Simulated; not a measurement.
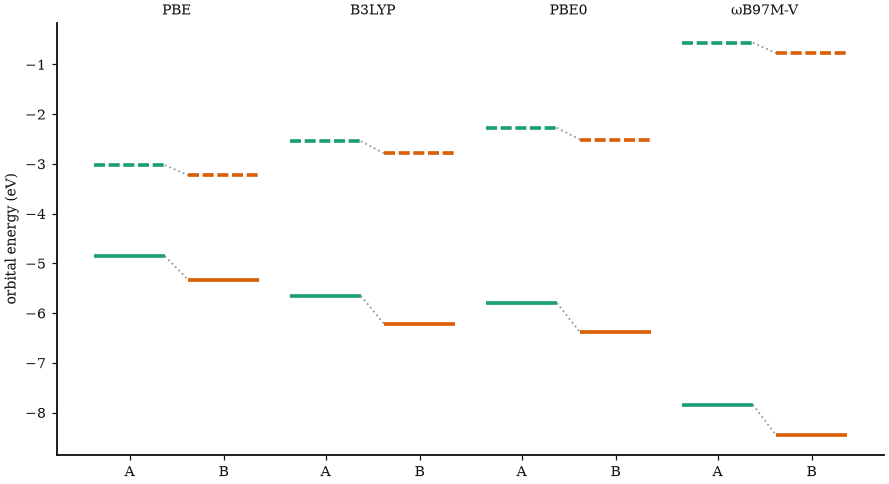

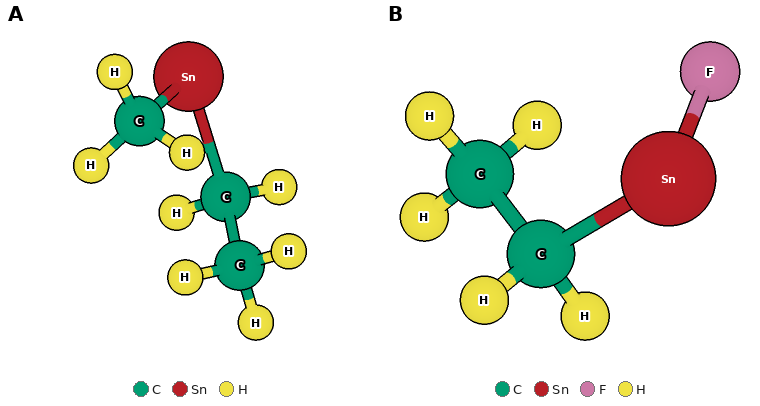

One change: A, C₃H₈Sn (SMILES C[CH2][Sn][CH3]), becomes B, C₂H₅FSn (SMILES C[CH2][Sn][F]). CH₃ on Sn is replaced by F. HOMO (solid) and LUMO (dashed) computed in def2-TZVPP at PBE0-D4/def2-TZVP geometries, both minima by their frequencies, gas phase.

> What does the change do to HOMO and LUMO?

PBE: the HOMO falls by 0.48 eV, the LUMO falls by 0.21 eV, and the separation goes from 1.83 to 2.11 eV. B3LYP: the HOMO falls by 0.57 eV, the LUMO falls by 0.25 eV, and the separation goes from 3.11 to 3.43 eV. PBE0: the HOMO falls by 0.59 eV, the LUMO falls by 0.24 eV, and the separation goes from 3.52 to 3.87 eV. ωB97M-V: the HOMO falls by 0.62 eV, the LUMO falls by 0.21 eV, and the separation goes from 7.28 to 7.68 eV.

> Do the functionals agree on the effect?

They agree on the direction for both levels; the HOMO shift lies between −0.62 and −0.48 eV and the LUMO shift between −0.25 and −0.21 eV, while the separations themselves differ by up to 5.6 eV between functionals.

Note: core potentials past krypton; spin-orbit coupling is left out, and with Sn it can shift these values; one conformer of each flexible molecule.
